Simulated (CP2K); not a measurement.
## NEXAFS of quinoline from linear-response TDDFT

Aim: the absorption lines of gas-phase quinoline (N K edge), atom by atom, and how they depend on functional, basis and the core-level correction.

Method: linear-response TDDFT with core-valence separation, all-electron GAPW, in CP2K 2026.2.

### 1. Set-up

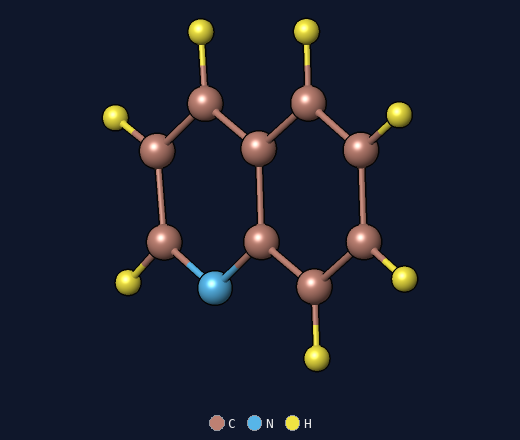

The starting structure, seen from a free direction (carbon pink, nitrogen blue, hydrogen yellow).

Bond lengths: C1–C2 1.390 Å, C2–C3 1.398 Å, C3–C4 1.389 Å, C4–N5 1.346 Å, N5–C6 1.351 Å, C6–C7 1.382 Å, C7–C8 1.389 Å, C4–C9 1.412 Å, C8–C9 1.401 Å, C1–C10 1.393 Å, C9–C10 1.406 Å, C1–H11 1.087 Å, C2–H12 1.087 Å, C3–H13 1.087 Å. Angles: C1–C2–C3 119.9°, C1–C2–H12 120.3°, C3–C2–H12 119.8°, C2–C1–C10 119.6°, C2–C1–H11 120.2°, C10–C1–H11 120.2°, C2–C3–C4 121.8°, C2–C3–H13 119.5°, C4–C3–H13 118.7°, C3–C4–N5 119.5°, C3–C4–C9 118.1°, N5–C4–C9 122.3°, C4–N5–C6 117.9°, N5–C6–C7 124.0°.

### 2. Geometry

The start structure is a rough guess, built from the bonding pattern.

The input, run.inp:

```
&GLOBAL
  PROJECT mol
  RUN_TYPE GEO_OPT
  PRINT_LEVEL LOW
  PREFERRED_DIAG_LIBRARY SCALAPACK
&END GLOBAL
&MOTION
  &GEO_OPT
    OPTIMIZER BFGS
    MAX_ITER 60
    MAX_FORCE 6.0E-4
    MAX_DR 6.0E-3
    RMS_DR 3.0E-3
  &END GEO_OPT
&END MOTION
&FORCE_EVAL
  &DFT
    BASIS_SET_FILE_NAME BASIS_MOLOPT_UZH
    POTENTIAL_FILE_NAME POTENTIAL_UZH
    CHARGE 0
    &MGRID
      CUTOFF 320
      REL_CUTOFF 40
    &END MGRID
    &SCF
      EPS_SCF 1.0E-6
      MAX_SCF 60
    &END SCF
    &XC
      &XC_FUNCTIONAL PBE
      &END XC_FUNCTIONAL
    &END XC
  &END DFT
  &SUBSYS
    &CELL
      ABC 15 15 15
      PERIODIC XYZ
    &END CELL
    &TOPOLOGY
      &CENTER_COORDINATES
      &END CENTER_COORDINATES
    &END TOPOLOGY
    &COORD
      C     2.119700    1.130700   -0.240000
      C     2.450600   -0.095300    0.326100
      C     1.445800   -1.025500    0.609500
      C     0.109000   -0.762400    0.340800
      N    -0.821100   -1.690100    0.631800
      C    -2.111900   -1.400500    0.357000
      C    -2.533700   -0.210200   -0.204300
      C    -1.571300    0.746000   -0.503800
      C    -0.221500    0.483900   -0.234000
      C     0.786200    1.422000   -0.520500
      H     2.896500    1.857500   -0.462400
      H     3.487100   -0.333900    0.549400
      H     1.711300   -1.982500    1.052200
      H    -2.822600   -2.182000    0.610600
      H    -3.584000   -0.031600   -0.403400
      H    -1.875900    1.690800   -0.945800
      H     0.535600    2.383100   -0.963200
    &END COORD
    &KIND C
      BASIS_SET TZV2P-MOLOPT-PBE-GTH-q4
      POTENTIAL GTH-PBE-q4
    &END KIND
    &KIND N
      BASIS_SET TZV2P-MOLOPT-PBE-GTH-q5
      POTENTIAL GTH-PBE-q5
    &END KIND
    &KIND H
      BASIS_SET TZV2P-MOLOPT-PBE-GTH-q1
      POTENTIAL GTH-PBE-q1
    &END KIND
  &END SUBSYS
&END FORCE_EVAL
```

Command:

```
$ OMP_NUM_THREADS=2 cp2k.psmp -i run.inp -o run.out
```

Numbers of over 12 decimals in the logs are rounded to 6 here.

Log:

```text
 [... set-up and first SCF ...]
    19 DIIS/Diag.  0.64E-06    2.2     0.00000069       -65.2829683029 -2.87E-12
  *** SCF run converged in    19 steps ***
  Electronic density on regular grids:        -48.0000000004       -0.0000000004
  Core density on regular grids:               47.9999999964       -0.0000000036
  Total charge density on r-space grids:       -0.0000000040
  Total charge density g-space grids:          -0.0000000040
  Overlap energy of the core charge distribution:               4.61857e-06
[...]
Total charge density on r-space grids:       -0.0000000025
  Total charge density g-space grids:          -0.0000000025
  Overlap energy of the core charge distribution:               4.03669e-06
  Self energy of the core charge distribution:               -154.677084
  Core Hamiltonian energy:                                     48.192382
  Hartree energy:                                              61.847247
  Exchange-correlation energy:                                -20.650588
  Total energy:                                               -65.288040
 ENERGY| Total FORCE_EVAL ( QS ) energy [hartree]            -65.288040
```

Elapsed: 9.9 min, on 2 threads of Arm Neoverse V1, shared host; peak memory 1.6 GiB; 16 min of CPU time.

The optimisation converged. Bond lengths (Å): C1–C2 1.417, C1–C10 1.380, C2–C3 1.380, C3–C4 1.420, C4–N5 1.370, C4–C9 1.436, N5–C6 1.325, C6–C7 1.418, C7–C8 1.378, C8–C9 1.418, C9–C10 1.420, C–H 1.089 to 1.094.

### 3. N K edge, PBEh(45%), aug-cc-pVDZ

One atom of each bonding pattern is excited: N5 (bonded to 2 C).

The input, run.inp:

```
&GLOBAL
  PROJECT mol
  RUN_TYPE ENERGY
  PRINT_LEVEL LOW
  PREFERRED_DIAG_LIBRARY SCALAPACK
&END GLOBAL
&FORCE_EVAL
  &DFT
    BASIS_SET_FILE_NAME EMSL_BASIS_SETS
    POTENTIAL_FILE_NAME POTENTIAL
    AUTO_BASIS RI_XAS MEDIUM
    CHARGE 0
    &MGRID
      CUTOFF 300
      REL_CUTOFF 50
      NGRIDS 5
    &END MGRID
    &QS
      METHOD GAPW
    &END QS
    &POISSON
      PERIODIC NONE
      PSOLVER WAVELET
    &END POISSON
    &SCF
      SCF_GUESS ATOMIC
      EPS_SCF 1.0E-07
      MAX_SCF 60
    &END SCF
    &XC
      &XC_FUNCTIONAL
        &HYB_GGA_XC_PBEH
          _BETA 0.45
        &END HYB_GGA_XC_PBEH
      &END XC_FUNCTIONAL
      &HF
        FRACTION 0.45
        &MEMORY
          MAX_MEMORY 6000
        &END MEMORY
      &END HF
    &END XC
    &XAS_TDP
      &DONOR_STATES
        DEFINE_EXCITED BY_INDEX
        ATOM_LIST 5
        STATE_TYPES 1s
        N_SEARCH 10
        LOCALIZE
      &END DONOR_STATES
      TAMM_DANCOFF T
      N_EXCITED 30
      GRID N 150 200
      &KERNEL
        RI_REGION 3
        &XC_FUNCTIONAL
          &HYB_GGA_XC_PBEH
            _BETA 0.45
          &END HYB_GGA_XC_PBEH
        &END XC_FUNCTIONAL
        &EXACT_EXCHANGE
          FRACTION 0.45
        &END EXACT_EXCHANGE
      &END KERNEL
    &END XAS_TDP
    &LOCALIZE
    &END LOCALIZE
  &END DFT
  &SUBSYS
    &CELL
      ABC 16 16 16
      PERIODIC NONE
    &END CELL
    &TOPOLOGY
      &CENTER_COORDINATES
      &END CENTER_COORDINATES
    &END TOPOLOGY
    &COORD
      C     2.095093    1.181612   -0.227648
      C     2.455916   -0.070907    0.329264
      C     1.493259   -1.021666    0.601277
      C     0.125442   -0.759436    0.326044
      N    -0.794829   -1.735034    0.607800
      C    -2.065769   -1.469180    0.342644
      C    -2.531106   -0.248060   -0.208635
      C    -1.615931    0.741974   -0.494702
      C    -0.240885    0.511254   -0.234809
      C     0.773476    1.468321   -0.503133
      H     2.869142    1.919212   -0.438969
      H     3.503941   -0.281773    0.542793
      H     1.746358   -1.992249    1.026835
      H    -2.780254   -2.264194    0.575224
      H    -3.595361   -0.109378   -0.395284
      H    -1.930747    1.697762   -0.916949
      H     0.492255    2.431741   -0.931752
    &END COORD
    &KIND C
      BASIS_SET aug-cc-pVDZ
      POTENTIAL ALL
    &END KIND
    &KIND N
      BASIS_SET aug-cc-pVDZ
      POTENTIAL ALL
    &END KIND
    &KIND H
      BASIS_SET aug-cc-pVDZ
      POTENTIAL ALL
    &END KIND
  &END SUBSYS
&END FORCE_EVAL
```

Log:

```text
[banner, memory and clock lines left out]
 [... set-up lines ...]
 [... banner ...]
 TOTAL NUMBERS AND MAXIMUM NUMBERS
  Total number of            - Atomic kinds:                                   3
                             - Atoms:                                         17
                             - Shell sets:                                   115
                             - Shells:                                       125
                             - Primitive Cartesian functions:                219
                             - Cartesian basis functions:                    313
                             - Spherical basis functions:                    293
  Maximum angular momentum of the orbital basis functions:                     2
 SCF PARAMETERS         Density guess:                                    ATOMIC
                        max_scf:                                              60
                        max_scf_history:                                       0
                        max_diis:                                              4
                        eps_scf:                                        1.00E-07
                        eps_scf_history:                                0.00E+00
                        eps_diis:                                       1.00E-01
                        eps_eigval:                                     1.00E-05
                        level_shift [a.u.]:                             0.000000
                        Mixing method:                           DIRECT_P_MIXING
                        No outer SCF
 Extrapolation method: initial_guess
 Number of electrons:                                                         68
 Number of occupied orbitals:                                                 34
 Number of molecular orbitals:                                                34
 Number of orbital functions:                                                293
 Number of independent orbital functions:                                    293
 SCF WAVEFUNCTION OPTIMIZATION
  Step     Update method      Time    Convergence         Total energy    Change
     1 P_Mix/Diag. 0.40E+00   64.7     8.02827645      -404.9582269321 -4.05E+02
     2 P_Mix/Diag. 0.40E+00   10.5     4.67787553      -403.2080091132  1.75E+00
     3 P_Mix/Diag. 0.40E+00   10.5     2.73396000      -402.3955706958  8.12E-01
     4 P_Mix/Diag. 0.40E+00   10.5     1.60748743      -401.9984582613  3.97E-01
     5 P_Mix/Diag. 0.40E+00   10.5     0.94253021      -401.7937767097  2.05E-01
     6 P_Mix/Diag. 0.40E+00   10.4     0.55053654      -401.6834263194  1.10E-01
     7 P_Mix/Diag. 0.40E+00   10.5     0.31969473      -401.6218494264  6.16E-02
     8 P_Mix/Diag. 0.40E+00   10.7     0.18425440      -401.5866340598  3.52E-02
     9 P_Mix/Diag. 0.40E+00   10.7     0.10520193      -401.5661550604  2.05E-02
    10 P_Mix/Diag. 0.40E+00   10.5     0.05936545      -401.5541136299  1.20E-02
    11 DIIS/Diag.  0.58E-03   10.6     0.05362851      -401.5469825783  7.13E-03
    12 DIIS/Diag.  0.21E-04   10.6     0.00016039      -401.5364346378  1.05E-02
    13 DIIS/Diag.  0.71E-05   10.5     0.00012874      -401.5364346429 -5.13E-09
    14 DIIS/Diag.  0.55E-05   10.5     0.00007538      -401.5364346434 -4.51E-10
    15 DIIS/Diag.  0.16E-05   10.3     0.00001854      -401.5364346435 -1.32E-10
    16 DIIS/Diag.  0.82E-06   10.3     0.00000497      -401.5364346435 -1.11E-11
    17 DIIS/Diag.  0.77E-06   10.3     0.00000122      -401.5364346435 -8.53E-13
    18 DIIS/Diag.  0.93E-07   10.4     0.00000033      -401.5364346435 -5.68E-14
    19 DIIS/Diag.  0.44E-07   10.4     0.00000031      -401.5364346435 -7.96E-13
    20 DIIS/Diag.  0.25E-07   10.4     0.00000006      -401.5364346435  2.84E-13
  *** SCF run converged in    20 steps ***
  Electronic density on regular grids:        -49.3679372960       18.6320627040
  Core density on regular grids:               68.0000000000       -0.0000000000
  Hard and soft densities (Lebedev):         -476.8844088845     -458.2523455652
  Total Rho_soft + Rho1_hard - Rho1_soft      -68.0000006153
  Total charge density (r-space):              -0.0000006153
  Total Rho_soft + Rho0_soft (g-space):        -0.0000007083
  Overlap energy of the core charge distribution:               1.6157e-05
  Self energy of the core charge distribution:               -319.687614
  Core Hamiltonian energy:                                    -70.235019
  Hartree energy:                                             127.745302
  Exchange-correlation energy:                                -12.722597
  Hartree-Fock Exchange energy:                               -25.072894
  GAPW| Exc from hard and soft atomic rho1:                   -20.090084
  GAPW| local Eh = 1 center integrals:                        -81.473544
  Total energy:                                              -401.536435
  !===========================================================================!
  !                              XAS TDP                                      !
  !    Starting TDDFPT driven X-rays absorption spectroscopy calculations     !
  !===========================================================================!
  # Create and initialize the XAS_TDP environment
 LOCALIZE| The spread relative to a set of orbitals is computed
 LOCALIZE| Orbitals to be localized: Those with index between          1 and       10
 LOCALIZE| Spread defined by the Berry phase operator
 LOCALIZE| Optimal unitary transformation generated by Jacobi algorithm
  XAS_TDP| Reference calculation: Restricted Closed-Shell Kohn-Sham
  XAS_TDP| Tamm-Dancoff Approximation (TDA): On
  XAS_TDP| Transition Dipole Representation: VELOCITY
  XAS_TDP| EPS_PGF_XAS: 1.0E-05 (= EPS_PGF_ORB)
  XAS_TDP| EPS_FILTER: 1.0E-10
  XAS_TDP| Radial Grid(s) Info: Kind,  na,  nr
                                   N, 150, 200
  XAS_TDP| RI Region's Radius:  3.00 Ang
  XAS_TDP| XC Kernel Functional(s) used for the kernel:
 [... set-up lines ...]
  XAS_TDP| Exact Exchange Kernel: Yes
  EXACT_EXCHANGE| Scale: 0.450
  EXACT_EXCHANGE| Potential : Coulomb
  EXACT_EXCHANGE| EPS_SCREENING: 1.0E-08
  XAS_TDP| Overlap matrix occupation:  1.00
  # Localizing core orbitals for better identification
    Spread Functional     sum_in -w_i ln(|z_in|^2)    sum_in w_i(1-|z_in|^2)
                          sum_in w_i(1-|z_in|^2)/n
    Initial Spread (Berry) :                 4.6196059951        4.5530856796
                                             0.4553085680
    Localization by iterative Jacobi rotation
    Localization  for spin   1 converged in      3 iterations
    Spread Functional     sum_in -w_i ln(|z_in|^2)    sum_in w_i(1-|z_in|^2)
                          sum_in w_i(1-|z_in|^2)/n
    Total Spread (Berry) :                   0.9570246874        0.9563608698
                                             0.0956360870
  # Diagonalize localized MOs wrt the KS matrix in the subspace of each excited
    atom for better donor state identification.
  # Assign the relevant subset of the   10  lowest energy MOs to excited atoms
                    Associated    Associated        Distance to   MO spread (Ang^2)
  Spin  MO index    atom index     atom kind    MO center (Ang)   -w_i ln(|z_ij|^2)
     1         1             5             N          1.782E-04           1.985E-02
  # Integrating the xc kernel on the atomic grids ...
      Excited atom, natoms in RI_REGION:
                 5                    9
  # Computing the RI 3-center Coulomb integrals ...
  # Computing the RI 3-center Exchange integrals for batch    1(/   1) of 1 atoms of kind: N
  # Start of calculations for donor state of type 1s for atom   5 of kind N
    The following localized MO(s) have been associated with the donor state(s)
    based on the overlap with the components of a minimal STO basis:
                                             Spin   MO index     overlap(sum)
                                                1          1          0.99000
    The next best overlap for spin 1 is 0.00000 for MO with index    1
    Mulliken population analysis retricted to the associated MO(s) yields:
                                                  Spin  MO index     charge
                                                     1         1      0.990
    Calculations done:
    First singlet XAS excitation energy (eV):                394.577357
  !===========================================================================!
  !     End of TDDFPT driven X-rays absorption spectroscopy calculations      !
  !===========================================================================!
 ENERGY| Total FORCE_EVAL ( QS ) energy [hartree]           -401.536435
```

Run time: 4.6 min. Hardware: 2 threads; peak memory 5.4 GiB; 8.3 min of CPU time.

293 basis functions. The leading line of an atom is its first one with 35 % of the strongest within 2.5 eV of its lowest line over the strength cut. The first lines with a strength over 0.0015, states within 0.01 eV together:

```
              atom  energy (eV)  states  strength, one atom
N5 (bonded to 2 C)       394.58       1              0.0479
                         398.73       1              0.0030
                         400.46       1              0.0027
                         401.04       2              0.0030
                         402.05       1              0.0045
                         402.22       1              0.0024
                         402.27       1              0.0031
```

On this uncorrected scale the thresholds (GW2X ionisation energy less its shift, from the run below) lie at N5 400.6 eV; lines above them are discretised continuum.

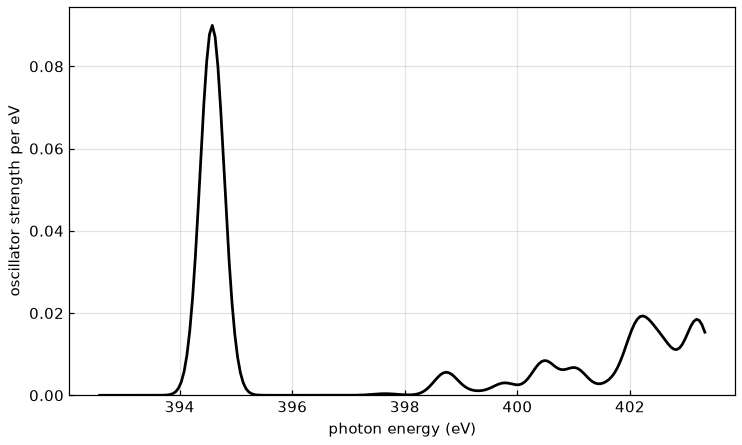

The N K spectrum of all atoms, Gaussian full width 0.5 eV.

### 4. GW2X correction, N K edge

Changed: GW2X switched on. The orbitals of the earlier run with this functional and basis are copied in, so most of the SCF is skipped.

run.inp: that of step 3 with these lines changed.

```diff
@@ -25,3 +25,3 @@
     &SCF
-      SCF_GUESS ATOMIC
+      SCF_GUESS RESTART
       EPS_SCF 1.0E-07
@@ -64,2 +64,4 @@
       &END KERNEL
+      &GW2X
+      &END GW2X
     &END XAS_TDP
```

Log:

```text
 [... SCF ...]
 Total energy:                                              -401.536435
 [...]
  # Start of calculations for donor state of type 1s for atom   5 of kind N
    The following localized MO(s) have been associated with the donor state(s)
    based on the overlap with the components of a minimal STO basis:
                                             Spin   MO index     overlap(sum)
                                                1          1          0.99000
    The next best overlap for spin 1 is 0.00000 for MO with index    1
    Mulliken population analysis retricted to the associated MO(s) yields:
                                                  Spin  MO index     charge
                                                     1         1      0.990
    - GW2X correction for donor MO with spin  1 and MO index    1:
                             iteration                convergence (eV)
                                     1                       13.635837
                                     2                        4.413011
                                     3                        0.142789
                                     4                        0.000118
      Final GW2X shift for this donor MO (eV):   4.595934
    Calculations done:
    First singlet XAS excitation energy (eV):                399.173291
    Ionization potentials for XPS (GW2X):                    405.164664
  !===========================================================================!
  !     End of TDDFPT driven X-rays absorption spectroscopy calculations      !
  !===========================================================================!
 ENERGY| Total FORCE_EVAL ( QS ) energy [hartree]           -399.368402
```

Run time: 83 s. Hardware: 2 threads; peak memory 5.7 GiB; 2.6 min of CPU time.

The closing ENERGY line (-399.368 Ha) differs from the SCF total energy (-401.536 Ha); it is printed after the GW2X step and isn't used here.

Against PBEh(45%) in aug-cc-pVDZ, the leading line moves by +4.59 eV, to 399.17 eV.

```
atom  GW2X shift (eV)  core ionisation energy (eV)  leading line (eV)  term value (eV)
  N5             4.60                       405.16             399.17             5.99
```

### 5. Another functional, N K edge

Changed: functional from PBEh(45%) to PBE0.

run.inp: that of step 3 with these lines changed.

```diff
@@ -32,3 +32,2 @@
         &HYB_GGA_XC_PBEH
-          _BETA 0.45
         &END HYB_GGA_XC_PBEH
@@ -36,3 +35,3 @@
       &HF
-        FRACTION 0.45
+        FRACTION 0.25
         &MEMORY
@@ -57,3 +56,2 @@
           &HYB_GGA_XC_PBEH
-            _BETA 0.45
           &END HYB_GGA_XC_PBEH
@@ -61,3 +59,3 @@
         &EXACT_EXCHANGE
-          FRACTION 0.45
+          FRACTION 0.25
         &END EXACT_EXCHANGE
```

Log:

```text
 [... SCF ...]
 Total energy:                                              -401.502462
 [...]
  # Start of calculations for donor state of type 1s for atom   5 of kind N
    The following localized MO(s) have been associated with the donor state(s)
    based on the overlap with the components of a minimal STO basis:
                                             Spin   MO index     overlap(sum)
                                                1          1          0.98766
    The next best overlap for spin 1 is 0.00000 for MO with index    1
    Mulliken population analysis retricted to the associated MO(s) yields:
                                                  Spin  MO index     charge
                                                     1         1      0.987
    Calculations done:
    First singlet XAS excitation energy (eV):                387.811693
  !===========================================================================!
  !     End of TDDFPT driven X-rays absorption spectroscopy calculations      !
  !===========================================================================!
 ENERGY| Total FORCE_EVAL ( QS ) energy [hartree]           -401.502462
```

It took 4.6 min on 2 threads; peak memory 5.4 GiB.

Against PBEh(45%) in aug-cc-pVDZ, the leading line moves by -6.77 eV, to 387.81 eV; the strength of N5's goes from 0.0479 to 0.0339. The next line of N5 over the strength cut lies 2.60 eV higher, against 4.15.

(Continued in part 2 of 2.)

[Banner, clock and machine lines of the logs are left out without a mark of their own.]

[Logs are printed without paths, hosts, clocks, repeated set-up lines and the standing remarks that a program may print on its own settings, such as how far it seeks lower states.]

[Hosts, paths, dates, database ids (printed as entryN), source tags and the programs' standing remarks are cut or masked in the printed files.]
